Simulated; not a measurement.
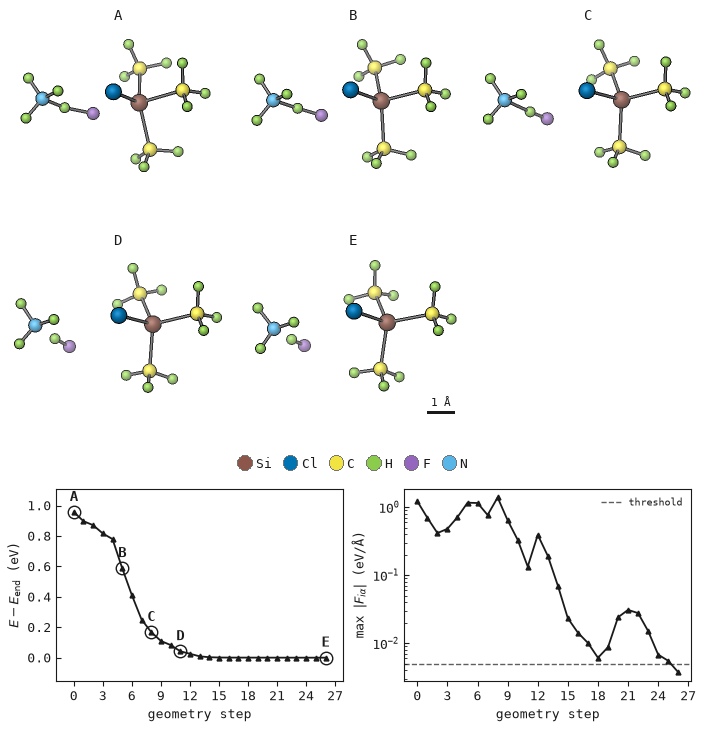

Frames of a relaxation of C$_{3}$H$_{13}$ClFNSi (started from a transition state, displaced along its imaginary mode), marked on the history of the run. A ball-and-stick model, seen at a tilt.

These are results of RKS PBE0-D4/def2-TZVP, not measurements.

Input
```yaml
crystal:
  periodic: [false, false, false]
  atoms:
    - {symbol: Si, position_ang: [-0.513548, 0.218771, 0.115739]}
    - {symbol: Cl, position_ang: [1.223464, 1.474110, -0.186716]}
    - {symbol: C, position_ang: [-1.622367, -0.143474, -1.365795]}
    - {symbol: C, position_ang: [-1.422940, 1.799369, 0.780395]}
    - {symbol: C, position_ang: [-0.634957, -0.846276, 1.666685]}
    - {symbol: H, position_ang: [1.881353, -1.073315, -0.793758]}
    - {symbol: F, position_ang: [0.610428, -1.179010, -0.570182]}
    - {symbol: H, position_ang: [2.899801, 0.176922, -0.603707]}
    - {symbol: N, position_ang: [2.993269, -0.822018, -0.846650]}
    - {symbol: H, position_ang: [-1.626767, -1.203978, -1.634299]}
    - {symbol: H, position_ang: [-1.306714, 0.436697, -2.243365]}
    - {symbol: H, position_ang: [-2.645455, 0.172286, -1.121618]}
    - {symbol: H, position_ang: [-2.465829, 1.584455, 1.044289]}
    - {symbol: H, position_ang: [-0.931302, 2.208593, 1.669936]}
    - {symbol: H, position_ang: [-1.428933, 2.596158, 0.028723]}
    - {symbol: H, position_ang: [-0.588841, -1.909494, 1.442642]}
    - {symbol: H, position_ang: [-1.561141, -0.628027, 2.200889]}
    - {symbol: H, position_ang: [0.186900, -0.605187, 2.342614]}
    - {symbol: H, position_ang: [3.555611, -1.327322, -0.151532]}
    - {symbol: H, position_ang: [3.397867, -0.929259, -1.774290]}
basis:
  gaussian: {orbitals: def2-TZVP}
hamiltonian: {xc: pbe0, dispersion: d4}
relax: {f_tol: 0.005, max_steps: 200}
```

Run as
```bash
dft run in.yaml --threads 4 --pin off --events-out ev --progress --plain --max-ram 66560MiB --backend cuda --devices 0, --max-vram 37GiB
```

Q: Describe the path.

A: F7 moves most after the best rigid fit: 1.44 Å. Largest moves by element: F 1.44 Å, H 1.08 Å, Si 0.62 Å, C 0.56 Å, N 0.33 Å, Cl 0.31 Å. Among the contacts that change: Si1–F7 1.920 → 3.868 Å, H6–N9 1.141 → 1.579 Å, H6–F7 1.295 → 0.978 Å, Si1–C4 1.941 → 1.863 Å. Bonds break: H6–N9 (1.14 → 1.58 Å). Among the angles between lasting bonds that change: Cl2–Si1–C4 87.2° → 105.1°, C3–Si1–C4 98.6° → 112.3°, Cl2–Si1–C5 119.6° → 107.2°. After 26 geometry steps the energy has fallen by 0.957 eV. Largest force component: 1.2 eV/Å at the start, 0.0038 eV/Å at the end. From step 0 to 5: H atoms move most (0.34 Å), energy −0.369 eV. From step 5 to 8: F7 moves most (0.55 Å), energy −0.420 eV. From step 8 to 11: F7 moves most (0.47 Å), energy −0.126 eV. From step 11 to 26: H10 moves most (0.41 Å), energy −0.042 eV.

```
step  E − E(0), eV  largest force component, eV/Å
   0        0.0000                         1.2139
   1       -0.0599                         0.6953
   2       -0.0863                         0.4154
   3       -0.1409                         0.4808
   4       -0.1775                         0.7123
   5       -0.3690                         1.1607
   6       -0.5462                         1.1488
   7       -0.7063                         0.7660
   8       -0.7891                         1.3845
   9       -0.8473                         0.6399
  10       -0.8739                         0.3304
  11       -0.9148                         0.1337
  12       -0.9314                         0.3909
  13       -0.9481                         0.1922
  14       -0.9541                         0.0705
  15       -0.9559                         0.0233
  16       -0.9564                         0.0143
  17       -0.9565                         0.0101
  18       -0.9566                         0.0061
  19       -0.9567                         0.0088
  20       -0.9568                         0.0241
  21       -0.9569                         0.0309
  22       -0.9569                         0.0277
  23       -0.9570                         0.0151
  24       -0.9570                         0.0068
  25       -0.9570                         0.0055
  26       -0.9570                         0.0038
```

The PBE0-D4/def2-TZVP run behind this (20 atoms in its input) took 55 s of wall time on one NVIDIA H100 GPU, with 4 threads of AMD EPYC 7R13. The host and GPU were shared with other jobs. The program was a development build.
